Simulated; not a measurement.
## Electronic structure of BH₅N₂···SiH₄ in real space

```
atom    x (Å)    y (Å)    z (Å)
   B   0.0190  -0.8301   0.0436
   N   0.0799  -1.4324   1.3183
   H  -0.6278  -2.0491   1.6446
   H   0.8013  -1.2669   1.9840
   N   1.0060   0.0703  -0.4253
   H   1.8368   0.3002   0.0732
   H   0.9773   0.4526  -1.3423
   H  -0.9050  -1.0865  -0.6693
  Si  -0.1477   3.3553   1.1487
   H  -1.3487   2.7536   0.5437
   H  -0.5117   4.6460   1.7693
   H   0.8738   3.5959   0.1113
   H   0.4023   2.4641   2.1871
```

These are results of an electronic-structure code, RHF/6-31G*, not measurements.

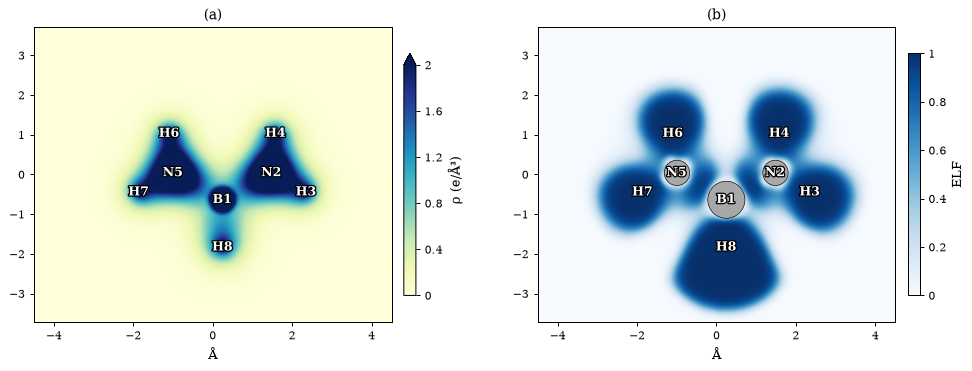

Figure 1. (a) electron density; (b) ELF on the plane of atoms H3, N2 and H4. Grey discs cover the atomic cores in the ELF map.

### Read the bonding off the picture.

The section cuts through B, N and H sites. B–N (1.41 Å): the density is about 1.9 e/Å³ at the midpoint; the ELF peaks at about 0.95 between the atoms; a polar covalent bond. N–H (0.99 Å): ρ at the midpoint is about 2.9 e/Å³; the ELF climbs to about 1 towards the hydrogen, as it does in any bond to H (an ordinary covalent bond to hydrogen). B–H (1.19 Å): the density is about 1.2 e/Å³ at the midpoint; the ELF climbs to about 1 towards the hydrogen (a covalent bond by its length).

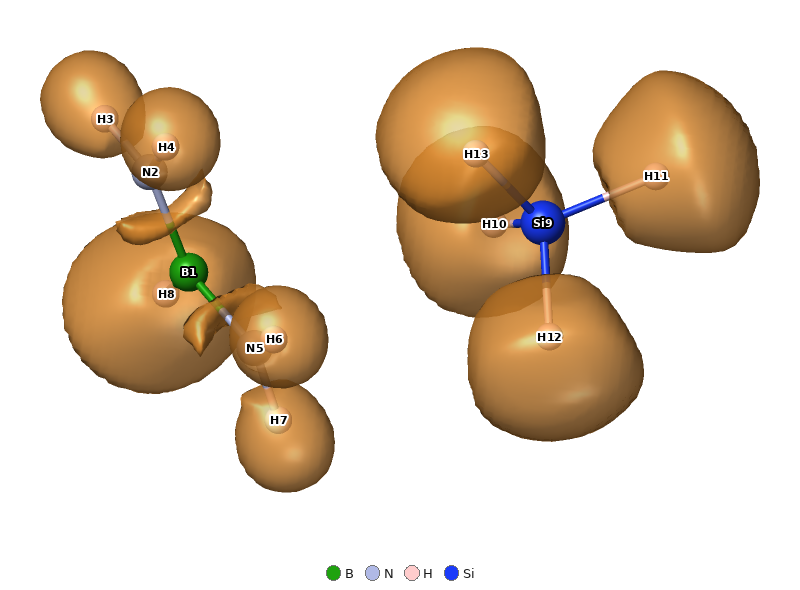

Figure 2. Isosurface of the ELF at 0.9 (orange), seen across its widest extent. Only the valence region is drawn (cores and ρ < 0.01 e/Å³ removed).

### Where are the electrons localised?

At this value the surface marks out two regions between bonded B–N atoms (shared pairs) and nine regions around hydrogen nuclei. Along the contacts the grid gives the following. Si9···N5 (3.82 Å): the ELF dips to about 0 between them: a weak contact between the two molecules.

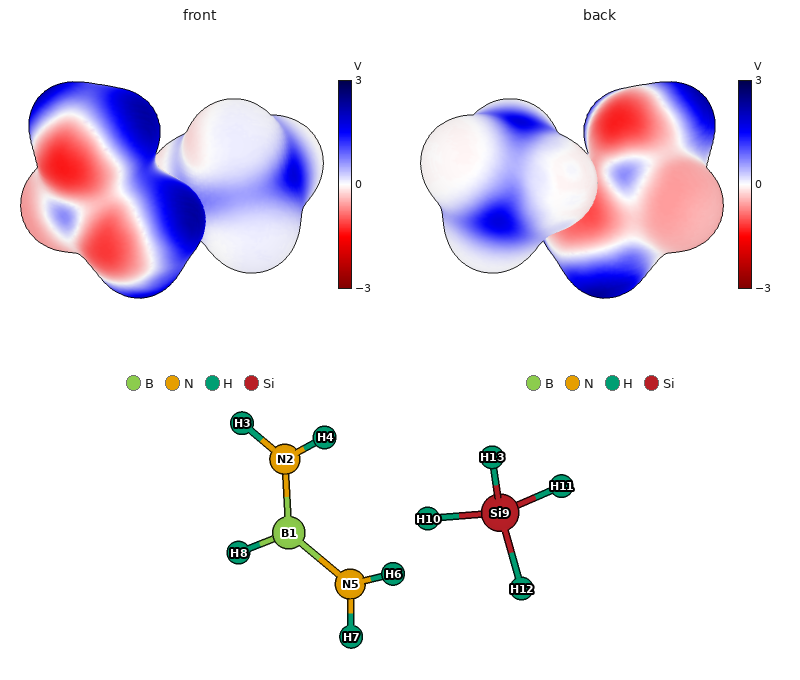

Figure 3. The electrostatic potential painted on the density surface at 0.004 e/bohr³, seen from the front and from behind; the colour scale runs from red (negative) to blue (positive). The bare structure is drawn below in the same view.

### Which sites attract a positive test charge, and which a negative one?

A positive charge is drawn to the negative regions and a negative charge to the positive ones. The most negative region (about −1.3 V) lies over N2, the most positive (about +2.2 V) over H3, H4, H6 and H7. N2 is a likely acceptor of a hydrogen bond.

Cost: the run behind this (13 atoms in its input) took 35 s of wall time on one thread of Arm Neoverse V1, with a peak memory of 0.15 GiB. Command: `dft run input.yaml --threads 1 --pin off --max-ram 2048MiB --backend cpu --events-out ev --progress --plain --runs-dir out`. The host was shared with other jobs. The program was a development build.
